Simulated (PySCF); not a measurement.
**Geometry relaxation, with input and output: Si$_{4}$H$_{8}$O$_{4}$**

System: Si$_{4}$H$_{8}$O$_{4}$.
Method: PBE0-D3(BJ)/def2-SVP geometry optimisation, gas phase (PySCF 2.14.0).

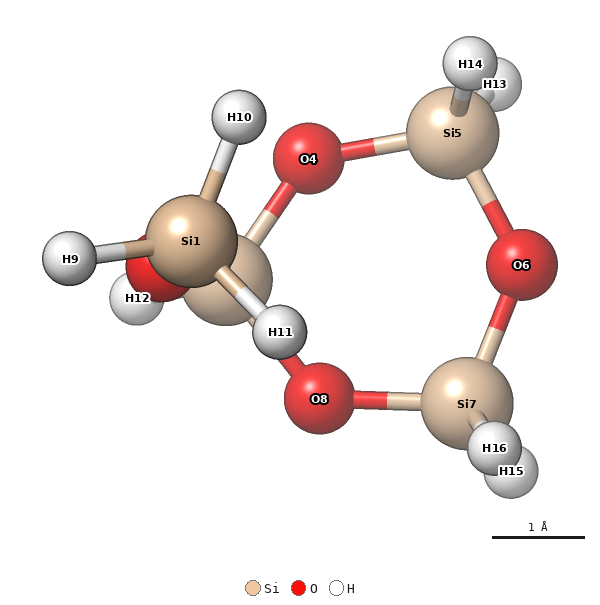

The input geometry (ball-and-stick view, seen at a tilt; atoms are numbered from 1 in the order of the input). Bond lengths as drawn: H–Si 1.42 to 1.48 Å and O–Si 1.59 to 1.65 Å.

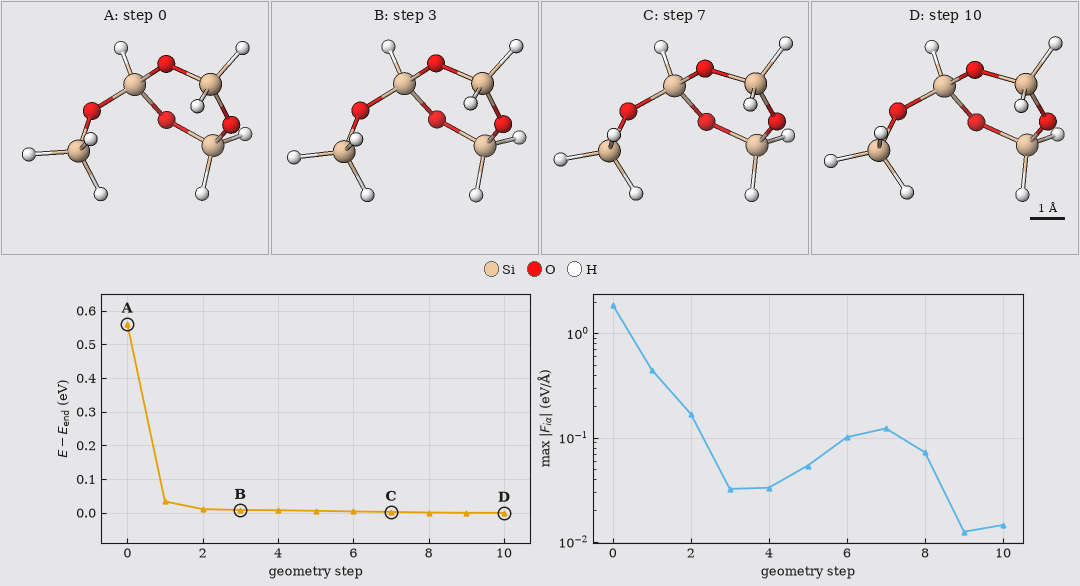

Frames of the relaxation (ball-and-stick view, seen at a tilt) above the curves, on which the letters mark them (steps are counted from 0).

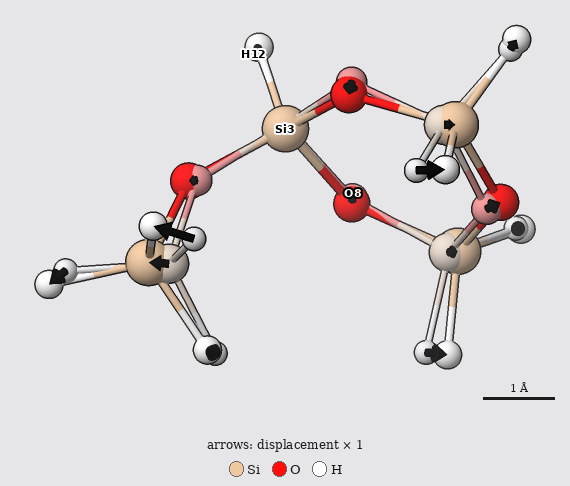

Start (faint) and end (solid) with the displacements as black arrows, at true length (ball-and-stick view, seen at a tilt). The two geometries are laid on each other by the best rigid fit. The energy falls by 0.561 eV in 10 geometry steps. The largest force component goes from 1.9 to 0.015 eV/Å. The largest move after the best rigid fit is that of H10, 0.60 Å. By element the largest moves are H 0.60 Å, Si 0.29 Å, O 0.25 Å. Distances before and after: Si1–O2 1.595 → 1.664 Å, Si5–H13 1.424 → 1.485 Å, O4–Si5 1.605 → 1.663 Å, Si7–H15 1.441 → 1.485 Å. Among the angles that change: H13–Si5–H14 120.1° → 111.6°, O2–Si1–H9 102.0° → 108.2°, O4–Si5–H13 105.1° → 109.5°. (Atoms are counted from 1 in the order of the input.)

The input that produced these results follows, with the program's output.

The input:
```
{"job": {"xc": "PBE0", "basis": "def2-SVP", "d3": "d3bj", "grid": 2, "kind": "geom", "shake": 0.01}, "charge": 0, "multiplicity": 1}
Si    -2.596082     0.289982     0.293874
O     -1.581023    -0.817658     0.828346
Si    -0.046434    -1.245199     0.769064
O      0.457740    -1.423721    -0.772855
Si     1.202279    -0.392058    -1.751697
O      1.832815     0.819436    -0.847134
Si     1.757572     1.095042     0.753798
O      0.885244    -0.068894     1.451066
H     -3.843862    -0.069239     1.001883
H     -2.734904     0.204909    -1.156327
H     -2.162195     1.648700     0.681363
H      0.189971    -2.478563     1.490754
H      2.286674    -1.127501    -2.310470
H      0.216792     0.235590    -2.624721
H      3.084641     0.945124     1.296017
H      1.039322     2.372733     0.919185
```

The first line tells a small driver script what to run in PySCF; the rest is the geometry in Å.

Launched with:
```bash
OMP_NUM_THREADS=1 python <driver script> task.json out
```

The program's output:
```
step   0  E = -1462.60691564  max force = 0.036417
step   1  E = -1462.62629846  max force = 0.008682
step   2  E = -1462.62713654  max force = 0.003283
step   3  E = -1462.62723572  max force = 0.000627
step   4  E = -1462.62725731  max force = 0.000642
step   5  E = -1462.62732037  max force = 0.001048
step   6  E = -1462.62739475  max force = 0.001963
step   7  E = -1462.62744160  max force = 0.002378
step   8  E = -1462.62750784  max force = 0.001401
step   9  E = -1462.62753690  max force = 0.000243
step  10  E = -1462.62754228  max force = 0.000283
optimisation converged
```

Trajectory as extended XYZ (Å, eV, eV/Å), 11 frames, from step=0 to step=10:
```
16
Properties=species:S:1:pos:R:3:forces:R:3 step=0 energy=-39799.56138
Si   -2.5961    0.2900    0.2939   -1.8726   1.2725   0.0428
O    -1.5810   -0.8177    0.8284    0.4760  -1.2913   0.6708
Si   -0.0464   -1.2452    0.7691    1.3277  -0.7135   0.8355
O     0.4577   -1.4237   -0.7729   -0.9745  -1.2114   0.5925
Si    1.2023   -0.3921   -1.7517    0.2894   1.0388  -0.7978
O     1.8328    0.8194   -0.8471    0.3104   0.3327  -0.6821
Si    1.7576    1.0950    0.7538    0.2793   1.2441   0.1379
O     0.8852   -0.0689    1.4511   -0.9821  -1.0157   0.6572
H    -3.8439   -0.0692    1.0019   -0.4292   0.2413  -0.1207
H    -2.7349    0.2049   -1.1563   -0.0950   0.0189  -0.6601
H    -2.1622    1.6487    0.6814    0.1222   0.3002   0.0113
H     0.1900   -2.4786    1.4908   -0.1002  -0.4635   0.2459
H     2.2867   -1.1275   -2.3105    0.8737  -0.5213  -0.9522
H     0.2168    0.2356   -2.6247   -0.2597   0.0639  -0.6365
H     3.0846    0.9451    1.2960    0.8772   0.3576   0.4217
H     1.0393    2.3727    0.9192    0.1575   0.3467   0.2338
16
Properties=species:S:1:pos:R:3:forces:R:3 step=1 energy=-39800.08881
Si   -2.7034    0.2787    0.3231   -0.1666   0.0940   0.1246
O    -1.6045   -0.8406    0.8528    0.0330  -0.1647   0.0612
Si   -0.0323   -1.2793    0.8023    0.4179   0.1390  -0.0152
O     0.4733   -1.4460   -0.7685   -0.2350  -0.1273   0.0986
Si    1.2481   -0.4016   -1.7976   -0.0495   0.3130   0.4465
O     1.8807    0.8190   -0.8561    0.0251  -0.0196  -0.0576
Si    1.8222    1.1206    0.7793   -0.2239  -0.1496  -0.2396
O     0.9106   -0.0847    1.4691   -0.1866  -0.1104   0.0176
H    -4.0042   -0.0198    0.9810   -0.0358   0.0184  -0.0336
H    -2.8378    0.1968   -1.1533   -0.0291   0.0015  -0.1475
H    -2.2533    1.6484    0.7018    0.0187   0.0621  -0.0091
H     0.1627   -2.5339    1.5330   -0.0624  -0.1134   0.0577
H     2.3391   -1.1343   -2.4459    0.2172  -0.1270  -0.3031
H     0.2631    0.2025   -2.7226   -0.0160  -0.0262  -0.1909
H     3.1818    1.0386    1.3410    0.1941   0.1395   0.1069
H     1.1423    2.4243    0.9827    0.0989   0.0707   0.0836
16
Properties=species:S:1:pos:R:3:forces:R:3 step=2 energy=-39800.11162
Si   -2.7129    0.2739    0.3280   -0.0418   0.0466  -0.0049
O    -1.6051   -0.8442    0.8589   -0.0316  -0.0364   0.0269
Si   -0.0286   -1.2803    0.8080    0.1688   0.0018   0.0226
O     0.4659   -1.4466   -0.7659   -0.0796  -0.0116   0.0076
Si    1.2502   -0.4002   -1.7928    0.0295   0.0778   0.0998
O     1.8873    0.8195   -0.8554   -0.0006  -0.0517  -0.0062
Si    1.8270    1.1181    0.7806   -0.0251  -0.0436  -0.0515
O     0.9109   -0.0856    1.4738   -0.0631  -0.0225  -0.0235
H    -4.0201   -0.0166    0.9785    0.0039  -0.0024  -0.0102
H    -2.8504    0.1878   -1.1561   -0.0070  -0.0005  -0.0009
H    -2.2630    1.6506    0.6950    0.0032  -0.0039  -0.0057
H     0.1471   -2.5444    1.5397   -0.0182   0.0083  -0.0026
H     2.3426   -1.1339   -2.4772   -0.0063   0.0129  -0.0522
H     0.2727    0.1958   -2.7412    0.0262  -0.0360  -0.0451
H     3.1969    1.0626    1.3495    0.0008   0.0487   0.0105
H     1.1681    2.4320    0.9987    0.0406   0.0125   0.0355
16
Properties=species:S:1:pos:R:3:forces:R:3 step=3 energy=-39800.11431
Si   -2.7216    0.2712    0.3308    0.0069   0.0020  -0.0129
O    -1.6082   -0.8441    0.8617   -0.0181   0.0010   0.0064
Si   -0.0289   -1.2774    0.8073    0.0322  -0.0178   0.0143
O     0.4594   -1.4429   -0.7683   -0.0321   0.0309  -0.0163
Si    1.2546   -0.3992   -1.7918    0.0277  -0.0046   0.0024
O     1.8958    0.8162   -0.8537   -0.0101  -0.0300   0.0129
Si    1.8317    1.1169    0.7815    0.0158  -0.0052   0.0067
O     0.9088   -0.0833    1.4729   -0.0174   0.0180  -0.0255
H    -4.0258   -0.0183    0.9865    0.0005  -0.0028   0.0023
H    -2.8680    0.1780   -1.1526   -0.0007  -0.0004   0.0082
H    -2.2708    1.6503    0.6874    0.0018  -0.0027  -0.0009
H     0.1406   -2.5422    1.5385    0.0064   0.0035  -0.0012
H     2.3430   -1.1342   -2.4851   -0.0105   0.0123   0.0069
H     0.2898    0.1919   -2.7563    0.0039  -0.0084  -0.0023
H     3.2004    1.0691    1.3559   -0.0079   0.0040  -0.0056
H     1.1878    2.4368    1.0076    0.0016   0.0001   0.0047
16
Properties=species:S:1:pos:R:3:forces:R:3 step=4 energy=-39800.11490
Si   -2.7274    0.2695    0.3323    0.0109  -0.0068  -0.0059
O    -1.6114   -0.8434    0.8633   -0.0032  -0.0004   0.0027
Si   -0.0311   -1.2746    0.8053    0.0020  -0.0174   0.0093
O     0.4535   -1.4377   -0.7719   -0.0269   0.0330  -0.0154
Si    1.2588   -0.3985   -1.7922    0.0182  -0.0155  -0.0114
O     1.9029    0.8126   -0.8517   -0.0043  -0.0123   0.0095
Si    1.8352    1.1163    0.7825    0.0151   0.0020   0.0118
O     0.9059   -0.0805    1.4707   -0.0109   0.0219  -0.0150
H    -4.0280   -0.0179    0.9961    0.0007   0.0004   0.0025
H    -2.8819    0.1692   -1.1495    0.0001  -0.0002   0.0035
H    -2.2744    1.6500    0.6802    0.0005  -0.0003  -0.0005
H     0.1402   -2.5398    1.5352    0.0092   0.0010  -0.0016
H     2.3452   -1.1376   -2.4836   -0.0011   0.0035   0.0122
H     0.3021    0.1949   -2.7633   -0.0023  -0.0007   0.0051
H     3.2020    1.0671    1.3609   -0.0028  -0.0056  -0.0048
H     1.1970    2.4391    1.0079   -0.0052  -0.0028  -0.0022
16
Properties=species:S:1:pos:R:3:forces:R:3 step=5 energy=-39800.11662
Si   -2.7510    0.2620    0.3392    0.0127  -0.0181   0.0086
O    -1.6248   -0.8406    0.8702    0.0326  -0.0119  -0.0021
Si   -0.0418   -1.2620    0.7956   -0.0539  -0.0136  -0.0053
O     0.4280   -1.4125   -0.7873   -0.0183   0.0318  -0.0100
Si    1.2763   -0.3952   -1.7947   -0.0087  -0.0364  -0.0329
O     1.9341    0.7981   -0.8438    0.0206   0.0407  -0.0085
Si    1.8501    1.1133    0.7864    0.0081   0.0102   0.0149
O     0.8933   -0.0679    1.4613   -0.0032   0.0250   0.0210
H    -4.0363   -0.0124    1.0376    0.0003   0.0078   0.0023
H    -2.9391    0.1307   -1.1356    0.0010  -0.0007  -0.0077
H    -2.2888    1.6486    0.6481   -0.0024   0.0052   0.0003
H     0.1412   -2.5300    1.5177    0.0118  -0.0063  -0.0015
H     2.3553   -1.1562   -2.4716    0.0204  -0.0180   0.0185
H     0.3523    0.2142   -2.7867   -0.0134   0.0150   0.0177
H     3.2083    1.0515    1.3821    0.0095  -0.0236   0.0000
H     1.2318    2.4470    1.0038   -0.0171  -0.0072  -0.0153
16
Properties=species:S:1:pos:R:3:forces:R:3 step=6 energy=-39800.11864
Si   -2.7943    0.2473    0.3519    0.0076  -0.0181   0.0190
O    -1.6490   -0.8355    0.8824    0.0677  -0.0282  -0.0065
Si   -0.0622   -1.2368    0.7762   -0.0980  -0.0137  -0.0145
O     0.3821   -1.3588   -0.8165   -0.0054   0.0186  -0.0069
Si    1.3088   -0.3875   -1.7992   -0.0365  -0.0524  -0.0479
O     1.9931    0.7728   -0.8298    0.0569   0.1009  -0.0312
Si    1.8778    1.1066    0.7937   -0.0022   0.0103   0.0105
O     0.8703   -0.0438    1.4446    0.0007   0.0318   0.0671
H    -4.0493    0.0024    1.1138   -0.0009   0.0142   0.0016
H    -3.0441    0.0569   -1.1063   -0.0006  -0.0027  -0.0169
H    -2.3182    1.6438    0.5856   -0.0062   0.0092   0.0008
H     0.1443   -2.5119    1.4793    0.0116  -0.0131  -0.0023
H     2.3713   -1.1958   -2.4449    0.0359  -0.0374   0.0221
H     0.4451    0.2552   -2.8235   -0.0218   0.0289   0.0259
H     3.2186    1.0151    1.4226    0.0179  -0.0385   0.0056
H     1.2942    2.4587    0.9922   -0.0266  -0.0099  -0.0262
16
Properties=species:S:1:pos:R:3:forces:R:3 step=7 energy=-39800.11992
Si   -2.8405    0.2279    0.3649   -0.0036  -0.0033   0.0198
O    -1.6727   -0.8314    0.8941    0.0757  -0.0348  -0.0135
Si   -0.0830   -1.2073    0.7540   -0.0912  -0.0110  -0.0119
O     0.3375   -1.2924   -0.8474   -0.0083  -0.0160   0.0017
Si    1.3440   -0.3765   -1.8034   -0.0463  -0.0448  -0.0402
O     2.0575    0.7490   -0.8152    0.0785   0.1223  -0.0409
Si    1.9066    1.0993    0.8016   -0.0113   0.0009  -0.0016
O     0.8461   -0.0155    1.4281    0.0011   0.0312   0.0923
H    -4.0592    0.0210    1.1941   -0.0010   0.0143  -0.0004
H    -3.1570   -0.0294   -1.0695   -0.0024  -0.0054  -0.0187
H    -2.3553    1.6331    0.5122   -0.0070   0.0089  -0.0009
H     0.1510   -2.4920    1.4317    0.0086  -0.0128  -0.0041
H     2.3844   -1.2403   -2.4124    0.0343  -0.0381   0.0170
H     0.5450    0.3032   -2.8553   -0.0197   0.0307   0.0214
H     3.2262    0.9709    1.4678    0.0173  -0.0356   0.0067
H     1.3581    2.4691    0.9769   -0.0247  -0.0065  -0.0267
16
Properties=species:S:1:pos:R:3:forces:R:3 step=8 energy=-39800.12172
Si   -2.8468    0.2203    0.3651   -0.0067   0.0052   0.0082
O    -1.6748   -0.8333    0.8971    0.0335  -0.0254  -0.0056
Si   -0.0853   -1.2026    0.7521   -0.0357   0.0048  -0.0096
O     0.3312   -1.2781   -0.8508   -0.0025  -0.0119   0.0036
Si    1.3493   -0.3710   -1.8031   -0.0313  -0.0245  -0.0126
O     2.0701    0.7517   -0.8146    0.0488   0.0721  -0.0279
Si    1.9101    1.0992    0.8025   -0.0104  -0.0040  -0.0030
O     0.8416   -0.0089    1.4288   -0.0066   0.0077   0.0525
H    -4.0578    0.0296    1.2092    0.0008   0.0063   0.0003
H    -3.1777   -0.0572   -1.0628   -0.0013  -0.0054  -0.0085
H    -2.3599    1.6276    0.4873   -0.0017   0.0037  -0.0017
H     0.1573   -2.4903    1.4220    0.0035  -0.0053  -0.0015
H     2.3859   -1.2474   -2.4025    0.0167  -0.0190   0.0046
H     0.5572    0.3194   -2.8536   -0.0072   0.0125   0.0082
H     3.2256    0.9593    1.4754    0.0095  -0.0148   0.0045
H     1.3628    2.4703    0.9699   -0.0094  -0.0019  -0.0114
16
Properties=species:S:1:pos:R:3:forces:R:3 step=9 energy=-39800.12251
Si   -2.8529    0.2093    0.3625   -0.0029   0.0086  -0.0054
O    -1.6761   -0.8365    0.9011   -0.0093  -0.0125   0.0013
Si   -0.0865   -1.1977    0.7516    0.0124   0.0104   0.0008
O     0.3265   -1.2632   -0.8525    0.0070  -0.0009   0.0013
Si    1.3533   -0.3624   -1.8018   -0.0045  -0.0040   0.0086
O     2.0816    0.7590   -0.8141    0.0013   0.0065  -0.0062
Si    1.9129    1.1001    0.8046   -0.0010  -0.0049   0.0008
O     0.8374   -0.0022    1.4317   -0.0049  -0.0045   0.0009
H    -4.0533    0.0427    1.2266    0.0014  -0.0007   0.0016
H    -3.2027   -0.0990   -1.0550   -0.0015  -0.0030   0.0029
H    -2.3617    1.6180    0.4477    0.0016  -0.0015  -0.0029
H     0.1651   -2.4880    1.4136   -0.0010   0.0007   0.0005
H     2.3866   -1.2496   -2.3939   -0.0029   0.0032  -0.0032
H     0.5660    0.3370   -2.8500    0.0029  -0.0034  -0.0032
H     3.2251    0.9486    1.4830   -0.0015   0.0043  -0.0004
H     1.3673    2.4724    0.9670    0.0030   0.0018   0.0026
16
Properties=species:S:1:pos:R:3:forces:R:3 step=10 energy=-39800.12266
Si   -2.8550    0.2034    0.3597    0.0002   0.0064  -0.0053
O    -1.6764   -0.8381    0.9030   -0.0138  -0.0098   0.0005
Si   -0.0862   -1.1960    0.7519    0.0145   0.0098   0.0047
O     0.3256   -1.2579   -0.8526    0.0082  -0.0006  -0.0001
Si    1.3541   -0.3578   -1.8006    0.0021   0.0019   0.0080
O     2.0838    0.7629   -0.8125   -0.0102  -0.0060   0.0003
Si    1.9136    1.1013    0.8068    0.0015  -0.0030   0.0011
O     0.8363    0.0000    1.4331   -0.0016  -0.0030  -0.0075
H    -4.0491    0.0510    1.2349    0.0012  -0.0009   0.0017
H    -3.2161   -0.1228   -1.0510   -0.0017  -0.0025   0.0038
H    -2.3600    1.6120    0.4227    0.0015  -0.0017  -0.0032
H     0.1684   -2.4870    1.4117   -0.0015   0.0014   0.0000
H     2.3867   -1.2462   -2.3925   -0.0045   0.0051  -0.0028
H     0.5681    0.3430   -2.8489    0.0031  -0.0042  -0.0034
H     3.2252    0.9468    1.4860   -0.0025   0.0053  -0.0012
H     1.3696    2.4741    0.9705    0.0034   0.0018   0.0032
```

Summary:

- outcome: converged
- total energy: −1462.627542 hartree
- dipole moment: 0.55 D
- point group: C1
- hardware: 1 CPU thread, shared host
- wall time: 3.9 min
- peak memory: 0.93 GiB

Hardware used: one thread of Arm Neoverse V2. The machine was shared with other jobs.
